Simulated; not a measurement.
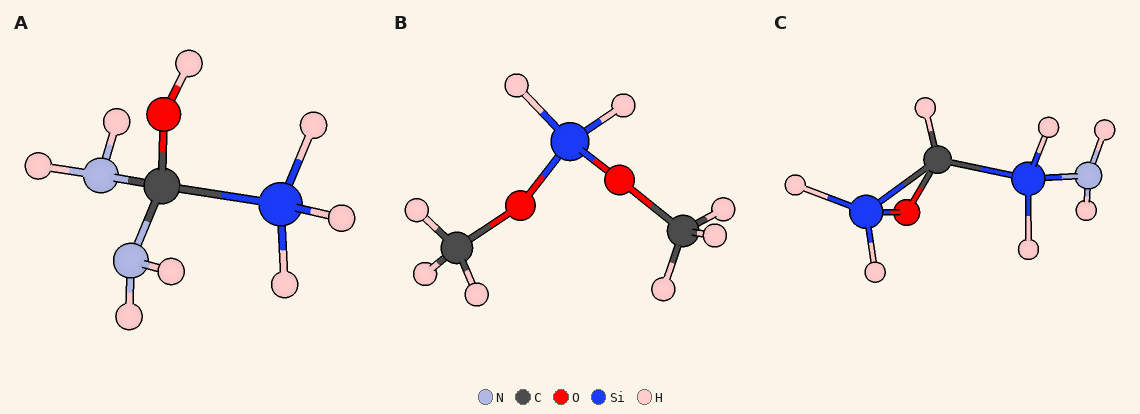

Simulated data, not a measurement (program: the program).

> Match each picture to its SMILES.
(1) NC(N)(O)[SiH3]
(2) CO[SiH2]OC
(3) N[SiH2][C@H]1O[SiH2]1

A is (1), B is (2), C is (3).

Time and hardware: 3 timed runs behind this (inputs of 12 to 13 atoms) took 11 to 53 s of wall time each, on 4 threads of various Arm Neoverse and Intel Xeon processors. The hosts were shared with other jobs. The program was a development build.
